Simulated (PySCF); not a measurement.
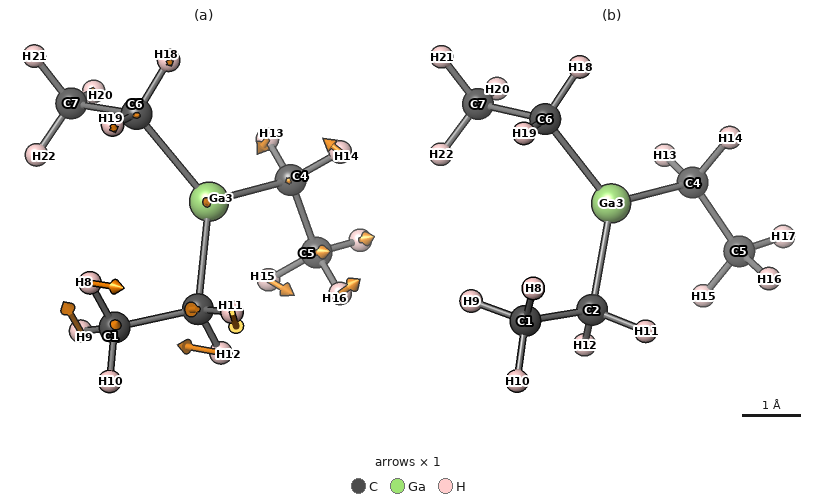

The structure of C$_{6}$H$_{15}$Ga before (left) and after (right) a relaxation, at one scale. The orange arrows give the displacements, at their true length.

Style: ball-and-stick. Shown at a tilt.

The start comes from GFN2-xTB.

The calculation used PySCF, PBE0-D3(BJ)/def2-SVP geometry optimisation, gas phase. 

### What changed between the two?

The atom that moves furthest after the best rigid fit is H12 (1.02 Å). By element the largest moves are H 1.02 Å, C 0.48 Å, Ga 0.19 Å. Among the contacts that change: C2–Ga3 2.078 → 1.985 Å, C1–H10 1.091 → 1.103 Å, C2–H11 1.098 → 1.106 Å, C1–C2 1.532 → 1.525 Å. Bond angles that change, for instance: C1–C2–Ga3 111.6° → 115.7°, Ga3–C4–C5 112.5° → 115.8°, Ga3–C2–H12 110.3° → 107.1°. Among other motions, groups turn about C2–Ga3 by about 30°, Ga3–C4 by about 25°. Over 14 geometry steps the energy falls by 0.232 eV. The largest force component goes from 1 to 0.011 eV/Å.

The PBE0-D3(BJ)/def2-SVP geometry optimisation behind this (22 atoms in its input) took 4.4 min of wall time on one thread (processor not recorded).
